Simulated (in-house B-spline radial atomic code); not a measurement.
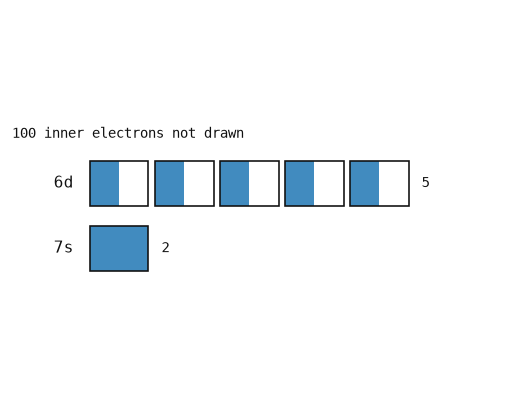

**Figure 1.** The outer shells as the input fills them: a box for each of the 2l + 1 orbitals, shaded by the share of the shell that is filled, with the electron count at the right.

# Run report: Mc⁸⁺, RPA and GW calculation

- system: Mc⁸⁺, configuration [Rn] 5f14 6d5 7s2.
- method: RPA, second-order and SOSEX correlation energies and G0W0 (contour deformation) on a scalar-relativistic (spin-free one-electron X2C) mean field, all electrons, B-spline basis (in-house B-spline radial atomic code)

Input file:
```
Z = 115
electrons = 107.0
configuration = [Rn] 5f14 6d5 7s2
hamiltonian = x2c
method = lda,vwn
lmax = 9
frozen_shells = 16
rms_radius = 6.103572572549927
spin_polarised = True
box_radius = 7.7
intervals = 65
```

Launched within a batch (the task file carries these settings):
```bash
python <driver script> task.json out
```

The program writes its results to a structured record and prints no log; tables and figures of this report are taken from that record.

What the run reported:

| quantity | value |
| --- | --- |
| outcome | refused by the program |
| hardware | 1 thread of Arm Neoverse V1, 24 GiB of memory available, shared host |

What went wrong:

The program refused the input; the driver noted: an empty level lies below or at an occupied one.

Cost: the run behind this lasted 0.3 s of wall time on one thread of Arm Neoverse V1. The machine was shared, so the time is rough.
